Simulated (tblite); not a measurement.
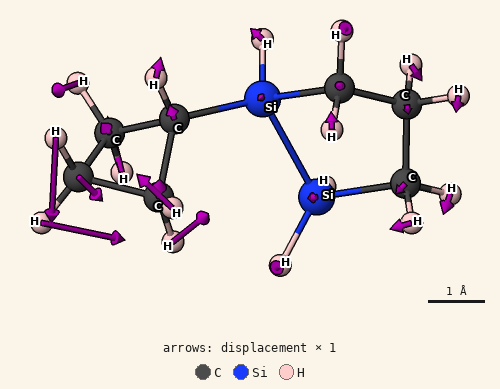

A relaxation of C7H16Si2. The starting structure is drawn; purple arrows show the displacements, at their true length. The two geometries are superimposed by the best rigid fit.

A ball-and-stick model, seen from a free direction.

Level of theory: GFN2-xTB geometry optimisation, gas phase (tblite). 

Which element moves most?

Answer. Hydrogen: up to 1.79 Å, against 0.77 Å for carbon.

What happened in the run?

Answer. The largest move after the best rigid fit is that of an H atom, 1.79 Å. Largest moves by element: H 1.79 Å, C 0.77 Å, Si 0.22 Å. Among the contacts that change: C–Si 1.814 → 1.903 Å, Si–Si 2.249 → 2.317 Å, C–H 1.128 → 1.089 Å, C–Si 1.877 → 1.914 Å. Bond angles that change, for instance: Si–Si–H 107.0° → 117.0°, Si–Si–H 111.3° → 121.0°, C–Si–H 115.9° → 106.8°. Groups turn about C–C by about 55°, C–C by about 55°, C–C by about 50°. Over 166 geometry steps the energy falls by 1.147 eV.

The GFN2-xTB geometry optimisation behind this (25 atoms in its input) needed 3.2 s of wall time on one thread of Arm Neoverse N1, with a peak memory of 0.18 GiB. The host was shared with other jobs.
